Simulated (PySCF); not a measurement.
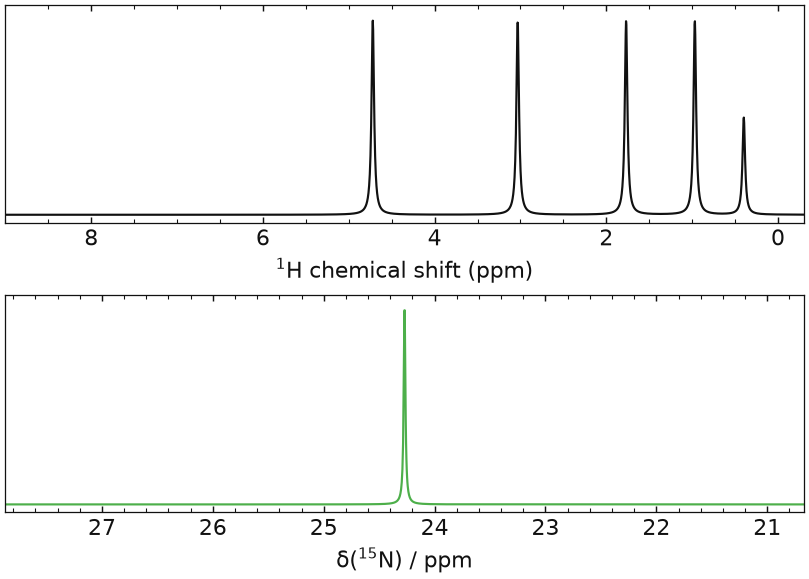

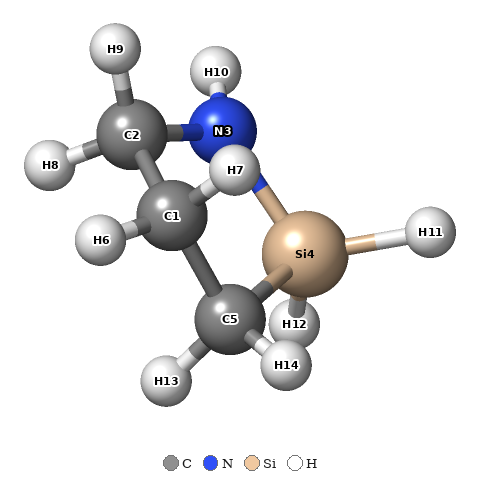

Spectrum and numbered structure of C₃H₉NSi, SMILES C1CN[SiH2]C1. GIAO shifts, PBE0/pcSseg-1 (IEF-PCM acetonitrile), PySCF 2.14.0, at a PBE0-D3(BJ)/def2-SVP geometry (no frequency check), against TMS for ¹H and NH₃ for ¹⁵N computed at the same level (¹⁵N: a single molecule, while the usual scales start at liquid NH₃ or nitromethane; multiply bonded nitrogen can come out tens of ppm too deshielded). fully decoupled, line heights follow the number of nuclei, widths are arbitrary (no quadrupolar broadening); values of one conformer, averaged over nuclei that symmetry, rotation about single bonds, ring flips or inversion at nitrogen exchange, these motions taken as fast; other conformers aren't averaged in. Protons on N, O or S are those of the isolated molecule, without hydrogen bonds to neighbours or exchange.

Which atoms give which ¹H line?

```csv
δ (ppm),nuclei,atoms
4.72,2,"H11, H12"
3.03,2,"H8, H9"
1.77,2,"H6, H7"
0.97,2,"H13, H14"
0.40,1,H10
```

Where does the ¹⁵N line lie?

At 24.3 ppm (N3).

The PBE0/pcSseg-1 NMR shielding run behind this (14 atoms in its input) needed 34 s (wall time) on one thread (processor not recorded).
